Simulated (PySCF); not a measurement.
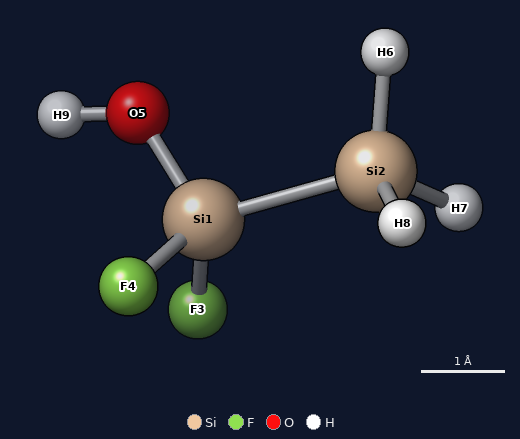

*The starting structure (ball-and-stick view, seen at a tilt; atoms are numbered from 1 in the order of the input).*

**Geometry relaxation, with input and output: Si2H4OF2**

Si2H4OF2, computed with PBE0-D3(BJ)/def2-SVP geometry optimisation, gas phase (PySCF 2.14.0).

### Output
```
step   0  E = -855.54561687  max force = 0.047921
step   1  E = -855.55338374  max force = 0.008767
step   2  E = -855.55392527  max force = 0.002146
step   3  E = -855.55398879  max force = 0.000729
step   4  E = -855.55400835  max force = 0.000867
step   5  E = -855.55403201  max force = 0.000797
step   6  E = -855.55407282  max force = 0.001321
step   7  E = -855.55416878  max force = 0.002990
step   8  E = -855.55439386  max force = 0.005584
step   9  E = -855.55449168  max force = 0.006702
step  10  E = -855.55483594  max force = 0.004698
step  11  E = -855.55505812  max force = 0.001557
step  12  E = -855.55512070  max force = 0.001129
step  13  E = -855.55516600  max force = 0.001469
step  14  E = -855.55519636  max force = 0.001360
step  15  E = -855.55523228  max force = 0.000733
step  16  E = -855.55525643  max force = 0.000763
step  17  E = -855.55526172  max force = 0.000925
step  18  E = -855.55526175  max force = 0.000700
step  19  E = -855.55526503  max force = 0.000282
optimisation converged
```

### Trajectory as extended XYZ (Å, eV, eV/Å), 11 of the 20 frames kept, from step=0 to step=19
```
9
Properties=species:S:1:pos:R:3:forces:R:3 step=0 energy=-23280.58204
Si    0.5848    0.4521    0.3741   -0.5221   2.0356  -0.1528
Si   -0.9681   -0.4836   -1.0241    0.0819  -0.0107  -0.3197
F     2.0093    0.7307   -0.2521    1.4301  -0.2975  -1.0447
F     0.2861    1.9874    0.8337   -0.6400  -0.1631  -0.0588
O     0.7319   -0.4311    1.6793    0.6270  -1.2555   2.4642
H    -1.7003   -1.5465   -0.3473   -0.2816  -0.4776   0.4270
H    -0.3027   -1.0527   -2.2060    0.2890  -0.1667  -0.3161
H    -1.9242    0.5176   -1.4907   -0.3636   0.5150  -0.1376
H     1.3275   -0.1969    2.4245   -0.6206  -0.1795  -0.8614
9
Properties=species:S:1:pos:R:3:forces:R:3 step=2 energy=-23280.80812
Si    0.5980    0.4528    0.3973    0.0111  -0.1015  -0.1103
Si   -0.9547   -0.4745   -1.0749   -0.0071  -0.0203   0.0282
F     2.0407    0.6235   -0.3164   -0.0215   0.0640   0.0394
F     0.1708    1.9489    0.8313    0.0308   0.0873   0.0181
O     0.7544   -0.4903    1.7256    0.0096  -0.0382   0.0890
H    -1.7196   -1.5425   -0.3658   -0.0074   0.0099  -0.0092
H    -0.2388   -1.0590   -2.2471    0.0116  -0.0095   0.0107
H    -1.8906    0.5895   -1.5445    0.0111   0.0061   0.0033
H     1.3816   -0.2465    2.4161   -0.0382   0.0022  -0.0693
9
Properties=species:S:1:pos:R:3:forces:R:3 step=4 energy=-23280.81038
Si    0.5945    0.4515    0.3964    0.0056   0.0446   0.0087
Si   -0.9519   -0.4779   -1.0772   -0.0031  -0.0031  -0.0029
F     2.0426    0.6433   -0.2985    0.0061  -0.0081  -0.0051
F     0.1766    1.9521    0.8363   -0.0086  -0.0221  -0.0006
O     0.7404   -0.4988    1.7227   -0.0125  -0.0185   0.0040
H    -1.7331   -1.5347   -0.3704   -0.0024   0.0077   0.0050
H    -0.2252   -1.0757   -2.2359    0.0023  -0.0072   0.0029
H    -1.8727    0.5933   -1.5594    0.0075   0.0025  -0.0111
H     1.3706   -0.2512    2.4076    0.0051   0.0042  -0.0010
9
Properties=species:S:1:pos:R:3:forces:R:3 step=6 energy=-23280.81214
Si    0.5831    0.4595    0.4052   -0.0271   0.0046   0.0468
Si   -0.9356   -0.4757   -1.0905    0.0193   0.0327  -0.0232
F     2.0441    0.6685   -0.2567    0.0043  -0.0199  -0.0157
F     0.1536    1.9532    0.8588   -0.0135  -0.0442   0.0024
O     0.7054   -0.5156    1.7191    0.0305   0.0679  -0.0389
H    -1.7653   -1.4856   -0.3725   -0.0132   0.0018   0.0061
H    -0.1814   -1.1314   -2.1994   -0.0084  -0.0100   0.0016
H    -1.8076    0.6038   -1.6402    0.0021  -0.0088  -0.0188
H     1.3454   -0.2748    2.3977    0.0060  -0.0240   0.0396
9
Properties=species:S:1:pos:R:3:forces:R:3 step=8 energy=-23280.82087
Si    0.5118    0.4977    0.4642   -0.0714  -0.2362   0.1076
Si   -0.8392   -0.4591   -1.1661    0.0540   0.0935  -0.0215
F     2.0145    0.8004   -0.0538    0.0087   0.0088  -0.0126
F    -0.0233    1.9346    0.9776   -0.0254  -0.0341   0.0026
O     0.5724   -0.5749    1.7152    0.1580   0.2871  -0.1416
H    -1.9573   -1.1563   -0.4700   -0.0490  -0.0054  -0.0238
H    -0.0208   -1.4401   -1.9387   -0.0222  -0.0073   0.0059
H    -1.3677    0.5931   -2.0826   -0.0141  -0.0175  -0.0136
H     1.2513   -0.3936    2.3757   -0.0386  -0.0889   0.0970
9
Properties=species:S:1:pos:R:3:forces:R:3 step=10 energy=-23280.83290
Si    0.4784    0.5002    0.4965    0.0007  -0.2416   0.0900
Si   -0.7876   -0.4487   -1.2062    0.0188   0.0434   0.0114
F     1.9890    0.8631    0.0417   -0.0237   0.0142  -0.0133
F    -0.1325    1.9012    1.0184   -0.0201   0.0459   0.0011
O     0.5400   -0.5907    1.7282    0.1017   0.1850  -0.1128
H    -2.0438   -0.9756   -0.5975   -0.0192   0.0011  -0.0284
H    -0.0019   -1.5672   -1.8051   -0.0113  -0.0089  -0.0026
H    -1.1106    0.5586   -2.2586    0.0023   0.0076   0.0081
H     1.2107   -0.4392    2.4043   -0.0492  -0.0466   0.0467
9
Properties=species:S:1:pos:R:3:forces:R:3 step=11 energy=-23280.83895
Si    0.4757    0.4835    0.5085    0.0274  -0.0801   0.0289
Si   -0.7764   -0.4432   -1.2174   -0.0089  -0.0235   0.0182
F     1.9798    0.8694    0.0518   -0.0119   0.0109  -0.0281
F    -0.1621    1.8778    1.0179   -0.0155   0.0546   0.0122
O     0.5548   -0.5905    1.7453    0.0206   0.0004  -0.0282
H    -2.0683   -0.9369   -0.6547    0.0058   0.0090  -0.0085
H    -0.0115   -1.5843   -1.8006   -0.0047  -0.0054  -0.0037
H    -1.0479    0.5711   -2.2774    0.0208   0.0243   0.0122
H     1.1974   -0.4448    2.4482   -0.0336   0.0098  -0.0029
9
Properties=species:S:1:pos:R:3:forces:R:3 step=13 energy=-23280.84188
Si    0.4656    0.4656    0.5250   -0.0120   0.0687  -0.0197
Si   -0.7530   -0.4386   -1.2331   -0.0085  -0.0173  -0.0025
F     1.9621    0.8847    0.0728    0.0037  -0.0081  -0.0054
F    -0.2024    1.8497    1.0326    0.0186  -0.0136   0.0050
O     0.5496   -0.6105    1.7546    0.0024  -0.0755   0.0148
H    -2.0993   -0.8500   -0.7376   -0.0003   0.0055   0.0032
H    -0.0297   -1.6273   -1.7730   -0.0003   0.0034  -0.0003
H    -0.9069    0.5867   -2.3064    0.0067   0.0054  -0.0011
H     1.1557   -0.4583    2.4868   -0.0102   0.0315   0.0060
9
Properties=species:S:1:pos:R:3:forces:R:3 step=15 energy=-23280.84369
Si    0.4690    0.4455    0.5317   -0.0236   0.0377  -0.0090
Si   -0.7474   -0.4268   -1.2433    0.0095   0.0283  -0.0080
F     1.9611    0.8730    0.0724    0.0057  -0.0158   0.0111
F    -0.1927    1.8239    1.0640    0.0206  -0.0280  -0.0016
O     0.5536   -0.6481    1.7478    0.0156  -0.0188  -0.0099
H    -2.1177   -0.7899   -0.7788   -0.0094   0.0015   0.0032
H    -0.0552   -1.6345   -1.7804    0.0015   0.0000   0.0052
H    -0.8340    0.6182   -2.3060   -0.0152  -0.0145  -0.0108
H     1.1049   -0.4595    2.5142   -0.0048   0.0096   0.0199
9
Properties=species:S:1:pos:R:3:forces:R:3 step=17 energy=-23280.84449
Si    0.4965    0.4226    0.5259    0.0093  -0.0393   0.0044
Si   -0.7648   -0.3977   -1.2436    0.0085   0.0282  -0.0022
F     1.9872    0.8265    0.0419   -0.0016  -0.0067   0.0085
F    -0.1204    1.8025    1.1031   -0.0011   0.0026  -0.0011
O     0.5790   -0.6942    1.7237    0.0066   0.0476  -0.0214
H    -2.1271   -0.7637   -0.7578   -0.0054   0.0015   0.0042
H    -0.0893   -1.5958   -1.8216   -0.0028  -0.0060   0.0057
H    -0.8695    0.6691   -2.2827   -0.0107  -0.0078  -0.0043
H     1.0501   -0.4675    2.5328   -0.0029  -0.0200   0.0062
9
Properties=species:S:1:pos:R:3:forces:R:3 step=19 energy=-23280.84458
Si    0.5118    0.4190    0.5202    0.0124  -0.0145   0.0039
Si   -0.7739   -0.3801   -1.2412   -0.0058  -0.0116   0.0026
F     2.0063    0.8045    0.0340   -0.0013   0.0020   0.0008
F    -0.0857    1.8021    1.1095    0.0007   0.0102  -0.0036
O     0.5833   -0.7058    1.7097   -0.0089   0.0108  -0.0014
H    -2.1311   -0.7389   -0.7347    0.0000   0.0040   0.0028
H    -0.1134   -1.5862   -1.8209   -0.0055  -0.0020  -0.0012
H    -0.8933    0.6785   -2.2863    0.0062   0.0074   0.0032
H     1.0378   -0.4912    2.5314    0.0023  -0.0066  -0.0071
```

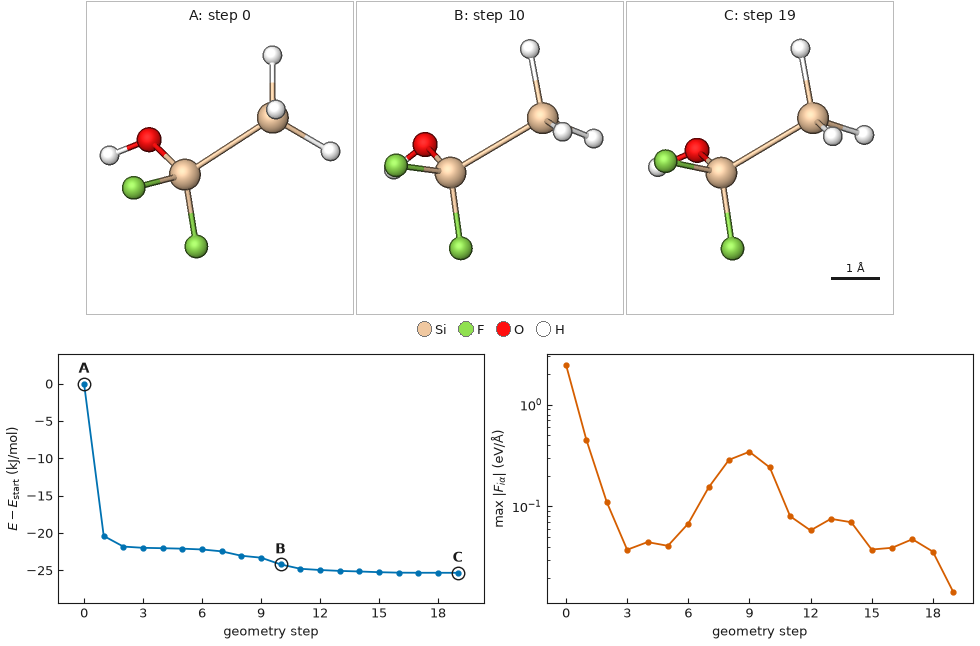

*Frames of the relaxation (ball-and-stick view, seen at a tilt) above the curves, on which the letters mark them (steps are counted from 0).*

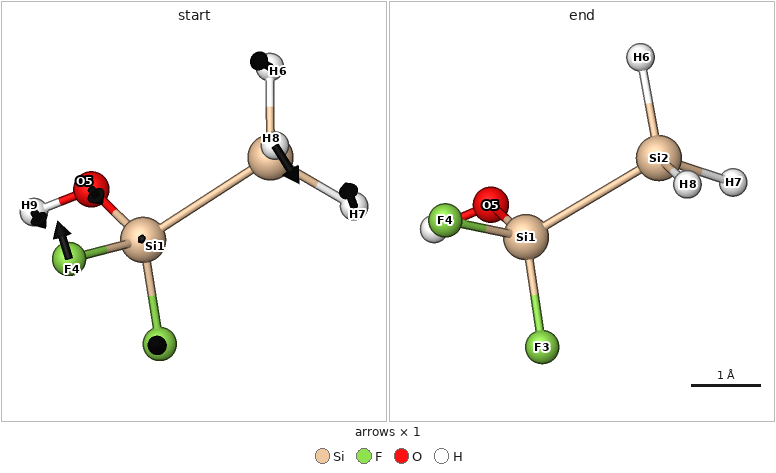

*Before (left) and after (right) the relaxation, at one scale (ball-and-stick view, seen at a tilt). The black arrows give the displacements, at true length.*

The energy falls by 25.3 kJ/mol in 19 geometry steps. The largest force component goes from 2.5 to 0.015 eV/Å. The atom that moves furthest after the best rigid fit is H8 (0.67 Å). Largest moves by element: H 0.67 Å, F 0.59 Å, O 0.38 Å, Si 0.10 Å. Distances before and after: Si1–O5 1.583 → 1.639 Å, Si1–F3 1.581 → 1.618 Å, Si2–H6 1.457 → 1.492 Å, Si1–Si2 2.290 → 2.322 Å. Among the angles that change: F3–Si1–F4 96.4° → 104.3°, Si2–Si1–F3 116.2° → 111.4°, Si1–O5–H9 123.3° → 119.1°. (Atoms are counted from 1 in the order of the input.)

This output came from the following input.

### Input
```
{"job": {"xc": "PBE0", "basis": "def2-SVP", "d3": "d3bj", "grid": 2, "kind": "geom", "shake": 0.01}, "charge": 0, "multiplicity": 1}
Si     0.584813     0.452075     0.374119
Si    -0.968110    -0.483632    -1.024059
F      2.009339     0.730647    -0.252109
F      0.286066     1.987448     0.833697
O      0.731894    -0.431152     1.679289
H     -1.700270    -1.546525    -0.347297
H     -0.302743    -1.052732    -2.206007
H     -1.924190     0.517595    -1.490698
H      1.327450    -0.196872     2.424516
```

The first line tells a small driver script what to run in PySCF; the rest is the geometry in Å.

Launch command:
```bash
OMP_NUM_THREADS=1 python <driver script> task.json out
```

### Key numbers

| quantity | value |
| --- | --- |
| outcome | converged |
| total energy | −855.555265 hartree |
| dipole moment | 1.09 D |
| point group | C1 |
| hardware | 1 CPU thread, shared host |
| wall time | 58 s |
| peak memory | 0.52 GiB |

Hardware used: one thread of Intel Xeon 6975P-C. The machine was shared with other jobs.
